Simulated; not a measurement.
## Single-point calculation, with input and output: FeNiSi₃

- system: FeNiSi₃ (Pm-3m, 5 atoms in the cell)
- method: DFT, PBE, plane waves, PAW, no spin polarisation

The structure was made by a generator, so it may or may not be a known phase. Figures and captions count atoms from 1; the log counts them from 0 in places.

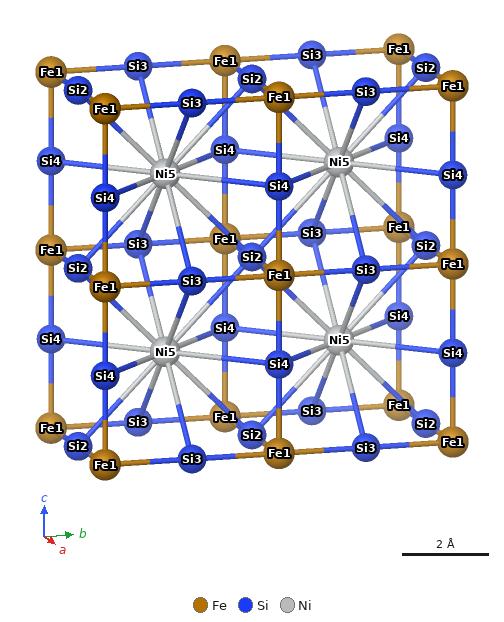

Fig. 1: The structure as given in the input (ball-and-stick view of the cell of the calculation, repeated 1 × 2 × 2, seen slightly off an axis; atoms are numbered from 1 in the order of the input).

**Key numbers**

| quantity | value |
| --- | --- |
| outcome | converged |
| space group (tolerance 0.01 Å) | Pm-3m (221) |
| electrons treated | 46 |
| free energy | −12225.3624 eV |
| Fermi energy | 10.793 eV |
| gap on the k-point mesh | none (metallic) |
| pressure | −0.02 GPa |
| largest force (length of the vector) | under 0.001 eV/Å |
| hardware | 1 thread of Intel Xeon @ 2.70GHz, 189 GiB of memory available, shared host |
| wall time | 33 s |
| peak memory | 0.52 GiB |

**Remarks**

Settings chosen away from the usual ones: kpoints.mp_grid.grid set to [15, 15, 15] (from [10, 10, 10]); scf.mixing.algorithm set to broyden; scf.mixing.beta set to 0.9. The run has no spin polarisation, so a magnetic state may lie lower.

**Input**
```yaml
crystal:
  lattice:
    - [4.2746224472, 0.0, 0.0]
    - [0.0, 4.2746224472, 0.0]
    - [0.0, 0.0, 4.2746224472]
  atoms:
    - { symbol: Fe, position: [0.0, 0.0, 0.0] }
    - { symbol: Si, position: [0.5, 0.0, 0.0] }
    - { symbol: Si, position: [0.0, 0.5, 0.0] }
    - { symbol: Si, position: [0.0, 0.0, 0.5] }
    - { symbol: Ni, position: [0.5, 0.5, 0.5] }
basis:
  ecutwfc: 420
kpoints:
  mp_grid: { grid: [15, 15, 15] }
hamiltonian:
  xc: pbe
scf:
  occupations: { method: gaussian, width: 0.1 }
  mixing: { algorithm: broyden, beta: 0.9 }
output:
  forces: true
  eigenvalues: true
  stress: true
```

Launch command:
```bash
dft run input.yaml --threads 1 --pin off --max-ram 2560MiB --backend cpu --events-out ev --progress --plain --runs-dir out
```

**Log**
```
Engine: dft, x86_64-unknown-linux-gnu
Pseudopotentials: kind: paw
Pseudopotential: Fe, paw, valence charge 16, recommended cutoff 420 eV (normal), Fe.paw
Pseudopotential: Si, paw, valence charge 4, recommended cutoff 420 eV (normal), Si.paw
Pseudopotential: Ni, paw, valence charge 18, recommended cutoff 420 eV (normal), Ni.paw
Functional definition: PBE
  parameter kappa = 0.804
  parameter beta = 0.06672455060314922
  exchange = pbe_x(kappa = kappa, mu = beta*pi^2/3)
  correlation = pbe_c(beta = beta)
Crystal: 5 atoms, lattice volume = 78.108 Å³
Basis set: ecut = 420 eV, 1551 PW (Γ), exchange–correlation on 60×60×60 points (8 copies of the dense FFT grid, shifted against one another)
Bands: 28, of which v1, the nominal top of the filled ones, is band 23 counted from 1 (22 counted from 0)
Symmetry: 48 space group operations
Space group: Pm-3m (ITA 221), of the structure as read, at distance tolerance 4.3e-5 Å
k-points: 120 of 3375
Non-local potential: Fe, projectors of the file, l = 0: 3, l = 1: 2, l = 2: 3, l = 3: 1
Non-local potential: Si, projectors of the file, l = 0: 2, l = 1: 2, l = 2: 2
Non-local potential: Ni, projectors of the file, l = 0: 3, l = 1: 2, l = 2: 3, l = 3: 1
PAW form: soft (Blöchl's): semilocal exchange-correlation on the pseudo side does not see the compensation charge
PAW one-centre angular grid: Fe, 590 points (default); XC on 64 Gauss nodes
PAW one-centre angular grid: Si, 110 points (default); XC on 64 Gauss nodes
PAW one-centre angular grid: Ni, 590 points (default); XC on 64 Gauss nodes
Initial density: superposition of atomic densities (neutral atoms: chi_scale 0, normalization atom), corrected by the library's trained network
Initial wavefunctions: pseudopotential atomic-orbital guess
Functional: x = pbe(κ = 0.804, μ = 0.2195149727645171), c = pbe(β = 0.06672455060314922)
SCF iter   1: F=—  HF=-12225.382997 eV  |F-HF|=—  |Δ(HF+E_count)|=         —  Δρ=2.26e-2  dr2=3.52e-1  ethr=1.77e-3  ⟨swp⟩=5.9  Hψ=14650  notcnv=0
preconditioner: auto → Kerker (q_TF=auto, 2.498 Å⁻¹)  [metal: Δε(μ)=0.013 eV  Ē_g=5.342 eV  σ=0.100 eV  W_gap=0.07  n_scr=18 (ndim 8)  ℏωp=23.0 eV  f_vac=0.000  D(μ)=2.72/eV (n_scr^D=18)]
SCF iter   2: F=—  HF=-12226.204095 eV  |F-HF|=—  |Δ(HF+E_count)|=   8.21e-1  Δρ=1.63e-1  dr2=2.00e1  ethr=7.65e-4  ⟨swp⟩=3.0  Hψ=7846  notcnv=0  defer=64  κ⁻¹=1.0e0(r=1)
SCF iter   3: F=—  HF=-12225.398208 eV  |F-HF|=—  |Δ(HF+E_count)|=   8.06e-1  Δρ=2.60e-2  dr2=4.07e-1  ethr=7.65e-4  ⟨swp⟩=3.0  Hψ=7661  notcnv=0  defer=28  κ⁻¹=5.2e-3(r=2)
SCF iter   4: F=—  HF=-12225.364742 eV  |F-HF|=—  |Δ(HF+E_count)|=   3.35e-2  Δρ=7.67e-3  dr2=4.57e-2  ethr=7.65e-4  ⟨swp⟩=2.0  Hψ=4827  notcnv=0  defer=54  κ⁻¹=5.7e-5(r=3)
SCF iter   5: F=—  HF=-12225.363555 eV  |F-HF|=—  |Δ(HF+E_count)|=   1.19e-3  Δρ=4.37e-3  dr2=1.45e-2  ethr=9.94e-5  ⟨swp⟩=2.0  Hψ=4874  notcnv=0  defer=54  κ⁻¹=5.8e-6(r=4)
SCF iter   6: F=—  HF=-12225.362605 eV  |F-HF|=—  |Δ(HF+E_count)|=   9.49e-4  Δρ=2.01e-3  dr2=3.19e-3  ethr=3.16e-5  ⟨swp⟩=2.0  Hψ=4564  notcnv=0  defer=54  κ⁻¹=1.8e-6(r=5)
SCF iter   7: F=—  HF=-12225.362449 eV  |F-HF|=—  |Δ(HF+E_count)|=   1.56e-4  Δρ=1.15e-3  dr2=8.61e-4  ethr=6.93e-6  ⟨swp⟩=1.0  Hψ=3293  notcnv=0  defer=54  κ⁻¹=4.3e-8(r=6)
SCF iter   8: F=—  HF=-12225.362380 eV  |F-HF|=—  |Δ(HF+E_count)|=   6.93e-5  Δρ=5.14e-4  dr2=1.59e-4  ethr=1.87e-6  ⟨swp⟩=2.0  Hψ=4374  notcnv=0  defer=54  κ⁻¹=4.8e-9(r=7)
SCF iter   9: F=—  HF=-12225.362374 eV  |F-HF|=—  |Δ(HF+E_count)|=   5.96e-6  Δρ=3.43e-4  dr2=7.09e-5  ethr=3.47e-7  ⟨swp⟩=1.0  Hψ=3293  notcnv=0  defer=54  κ⁻¹=2.2e-10(r=8)
SCF iter  10: F=—  HF=-12225.362373 eV  |F-HF|=—  |Δ(HF+E_count)|=   1.18e-6  Δρ=1.86e-4  dr2=2.14e-5  ethr=1.54e-7  ⟨swp⟩=2.0  Hψ=4074  notcnv=0  defer=55  κ⁻¹=2.0e-10(r=8)
SCF iter  11: F=—  HF=-12225.362372 eV  |F-HF|=—  |Δ(HF+E_count)|=   1.48e-6  Δρ=1.39e-5  dr2=1.28e-7  ethr=4.65e-8  ⟨swp⟩=1.5  Hψ=3403  notcnv=0  defer=55  κ⁻¹=3.3e-9(r=8)
SCF iter  12: F=-12225.362372 eV  HF=-12225.362372 eV  |F-HF|=1.52e-8  |Δ(HF+E_count)|=   1.64e-8  Δρ=4.96e-6  dr2=1.57e-8  ethr=2.17e-10  ⟨swp⟩=6.3  Hψ=12010  notcnv=0
SCF 1 converged in 12 iterations: F = -12225.362372 eV  dr2 = 1.57e-8
  greatest PAW one-centre occupation: 1.001 electrons in one spin orbital (limit 2), on the Ni atom at site 4 (counted from 0), in its partial waves of l = 1
```

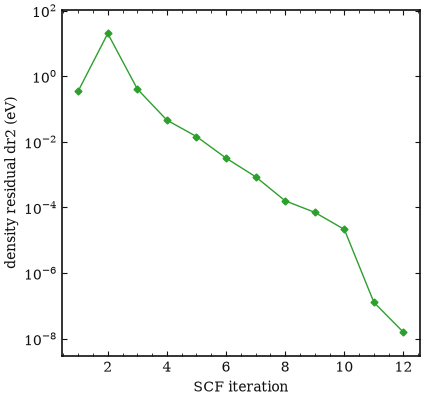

Fig. 2: Convergence of the self-consistent field: density residual dr2 against the SCF iteration. The residual comes down, with one marked jump up, by a factor of about 60, at step 2.

```
SCF converged after 12 iterations
Stability not checked: this state was not tested for a lower state beside it, because the mixer in use, unlike msr1, does not test its closes by its own steps (another_mixer; see scf.mixing.algorithm and scf.lower_state_search)
Free energy (F): -12225.362372 eV
Harris-Foulkes:  -12225.362372 eV  (|F-HF|=1.52e-8)
Internal energy: -12225.349683 eV  (E = F + TS)
E sigma→0 (E₀):  -12225.356027 eV
Entropy (-TS):   -0.012689 eV (-2.538 meV/atom)
Fermi energy:    10.793177 eV
--- Per-component energies (eV) ---
  E_band       = -688.266290
  E_kinetic    = 766.216232
  E_local      = -8172.602390  (includes V_loc(G=0)·N_el)
  E_nonlocal   = 933.923427
  E_hartree    = 3516.184235
  E_xc         = -369.275126
  E_vxc        = -402.605997  (∫ρ·V_xc dr)
  E_paw        = -4540.534833  (= ΣΔE_a)
  E_vpaw       = -845.579660  (= ΣTr[D̂ρ^β])
  E_aug_tail   = 0.001393  (compensation charges beyond the density's cutoff)
  E_ewald      = -4359.262621
  E_smearing   = -0.012689  (= −TS)
  E_closure    = 0.000000  (closes the sum)
  Σ components = -12225.362372   (vs F -12225.362372, Δ=0.00e0)
--- Forces (eV/Å), atoms counted from 1 ---
  atom   1  Fe    -0.00000000     0.00000000    -0.00000000
  atom   2  Si    -0.00000000    -0.00000000     0.00000000
  atom   3  Si    -0.00000000     0.00000000    -0.00000000
  atom   4  Si    -0.00000000    -0.00000000     0.00000000
  atom   5  Ni     0.00000000     0.00000000     0.00000000
  max |Σ_I F_I| component: 8.76e-29 eV/Å
--- Stress (GPa, compression-positive) ---
       -0.021700       0.000000      -0.000000
        0.000000      -0.021700       0.000000
        0.000000       0.000000      -0.021700
  P = ⅓ Tr σ = -0.0217 GPa (-0.217 kbar)
--- Band table (eV; the first three rows and the last of 120) ---
  k-point 0: bands = ["-91.5986", "-76.3595", "-52.0265", "-52.0265", "-52.0265", "-42.5085", "-42.5085", "-42.5085", "-1.2897", "4.0056", "4.0056", "6.6780", "6.6780", "6.6780", "8.2865", "8.2865", "8.2865", "9.3188", "9.3188", "9.8025", "9.8025", "9.8025", "10.3077", "11.5249", "11.5249", "12.8037", "12.8037", "12.8037"]
  k-point 1: bands = ["-91.5986", "-76.3594", "-52.0265", "-52.0265", "-52.0265", "-42.5086", "-42.5085", "-42.5085", "-1.2564", "3.9172", "4.0195", "6.6312", "6.6908", "6.6908", "8.2629", "8.2629", "8.2921", "9.2910", "9.3461", "9.7980", "9.8130", "9.8130", "10.4311", "11.5222", "11.5870", "12.7397", "12.8221", "12.8221"]
  k-point 2: bands = ["-91.5986", "-76.3594", "-52.0265", "-52.0265", "-52.0265", "-42.5090", "-42.5085", "-42.5085", "-1.1573", "3.6576", "4.0594", "6.5534", "6.7291", "6.7291", "8.1936", "8.1936", "8.3082", "9.2098", "9.4034", "9.7850", "9.8469", "9.8469", "10.6598", "11.5141", "11.8636", "12.5796", "12.8514", "12.8514"]
  k-point 119: bands = ["-91.5986", "-76.3578", "-52.0266", "-52.0266", "-52.0266", "-42.5114", "-42.5114", "-42.5114", "2.8704", "3.0701", "3.0701", "4.3879", "5.4086", "5.4086", "5.4090", "7.3015", "7.3015", "9.3125", "9.8357", "9.8357", "10.0686", "10.0791", "10.0791", "10.5846", "10.5846", "10.6287", "16.5591", "16.5709"]
```

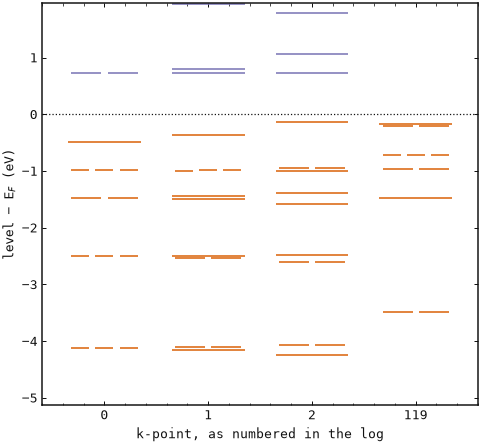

Fig. 3: Kohn–Sham levels near the Fermi level (dotted) at the few k-points that the log prints; levels within 0.02 eV of each other stand side by side. The system is metallic on the full mesh.
